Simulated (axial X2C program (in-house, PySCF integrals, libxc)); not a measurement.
# Relativistic diatomic calculation, with input and output: SgSi⁺

SgSi⁺. The reference is closed-shell SgSi²⁺; the roots are the vertical energy changes on adding an electron to it, which gives states of SgSi⁺. The distance is the PBE0 minimum at charge 1. Computed at this level: EOM-EA-CCSD, two-component X2C with atomic mean-field Coulomb and Gaunt terms, Sg dyall-acv3z, Si dyall-av3z (cores contracted) (axial X2C program (in-house, PySCF integrals, libxc)).

### Input file
```
{"zs": [106, 14], "q": 1, "bas": ["dyall-acv3z", "dyall-av3z"], "r0": 2.59, "eom": "ea", "thr": -2.0, "nmax": 92, "grid": [1, 0.96, 1.045, 0.92, 1.09, 1.15]}
```

The line is the task of a batch: nuclear charges, charge, bases, a first guess of the distance and further settings. This report covers the levels named above. The log is that of the reference distance 2.356 Å.

Launched within a batch (the task file carries these settings):
```bash
python <driver script> task.json out
```

### Log
```
two-component X2C + atomic mean field  HF
basis functions 293  fitting functions 1335  grid points 5080
iter        total energy     max residual
   1     -40942.880903137     2.94e+00
   2     -40942.937335189     1.89e-02
   3     -40942.940804110     1.47e-01
   4     -40942.942672747     9.53e-02
   5     -40942.943349551     4.24e-03
   6     -40942.943624824     3.22e-02
   7     -40942.943735057     1.90e-02
   8     -40942.943807139     1.47e-03
   9     -40942.943830968     6.21e-03
  10     -40942.943836925     2.72e-03
  11     -40942.943839410     6.17e-04
  12     -40942.943840776     1.64e-03
  13     -40942.943841945     1.33e-03
  14     -40942.943842363     3.98e-04
  15     -40942.943842446     5.15e-05
  16     -40942.943842455     6.46e-05
  17     -40942.943842456     1.88e-05
  18     -40942.943842457     5.16e-06
  19     -40942.943842457     9.30e-06
  20     -40942.943842457     4.38e-06
  21     -40942.943842457     2.05e-07
converged
one-electron -55810.50588766  Coulomb 15235.69174148  exact exchange -650.44057788  xc functional 0.00000000  nuclear repulsion 333.31875255  atomic mean-field constant -51.00787094
correlated 16  virtual 366  natural virtual 88  E(MP2) -0.415926415  MP2 remainder -0.102199242
iter   CCSD correlation   residual
   1     -0.313702127   1.96e-01
   2     -0.327001514   1.08e-01
   3     -0.334245376   6.26e-02
   4     -0.334911989   3.01e-02
   5     -0.335862172   1.61e-02
   6     -0.336117394   8.25e-03
   7     -0.336111104   4.53e-03
   8     -0.336201663   2.96e-03
   9     -0.336176033   2.04e-03
  10     -0.336194624   1.32e-03
  11     -0.336175310   8.66e-04
  12     -0.336181330   5.20e-04
  13     -0.336181003   3.02e-04
  14     -0.336181928   1.83e-04
  15     -0.336183494   1.12e-04
  16     -0.336183296   6.65e-05
  17     -0.336182801   3.92e-05
  18     -0.336182690   2.51e-05
  19     -0.336182144   1.52e-05
  20     -0.336182249   9.96e-06
  21     -0.336182170   7.00e-06
  22     -0.336182151   4.74e-06
(T) -0.01996572679093546  T1 0.0590  D1 0.1192  max T2 0.083
EOM-EA-CCSD roots
2*Omega      energy/Eh   energy/eV  one-particle weight
    1      -0.49239202    -13.3987      0.919
    1      -0.44414737    -12.0859      0.919
    1      -0.38219408    -10.4000      0.842
    1      -0.35997225     -9.7953      0.019
    1      -0.35235397     -9.5880      0.001
    3      -0.48521620    -13.2034      0.912
    3      -0.39837511    -10.8403      0.856
    3      -0.35161317     -9.5679      0.003
    3      -0.34967575     -9.5152      0.010
    5      -0.44488057    -12.1058      0.854
    5      -0.34894837     -9.4954      0.002
    7      -0.33996298     -9.2509      0.000
```

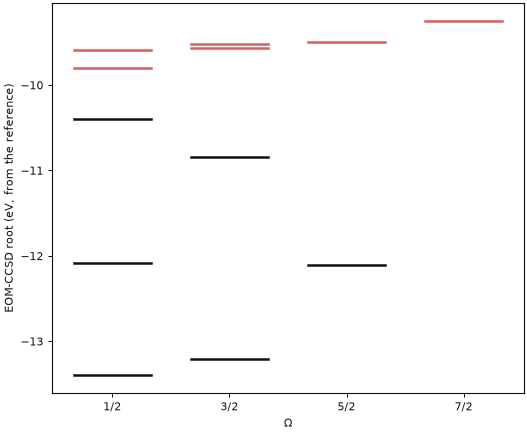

*EOM-CCSD roots by Ω at 2.36 Å; roots whose one-particle weight is under 0.8 have the second colour.*

The lowest has Ω = 1/2 and lies at −13.399 eV, with one-particle weight 0.92. 6 of the 12 roots are less well described at this level.

### Summary

- outcome: converged
- HF energy of the reference SgSi²⁺: −40942.94384 hartree
- MP2 energy of the reference SgSi²⁺: −40943.35977 hartree
- CCSD energy of the reference SgSi²⁺ (with the MP2 share of the virtual spinors left out of the coupled-cluster step): −40943.38222 hartree
- CCSD(T) energy of the reference SgSi²⁺: −40943.40219 hartree
- T1 diagnostic (spinor form; for a closed shell √2 times the usual value): 0.059
- hardware: 1 thread of Arm Neoverse V2, 24 GiB of memory available, shared host
- wall time: 24 s
- peak memory: 1.1 GiB
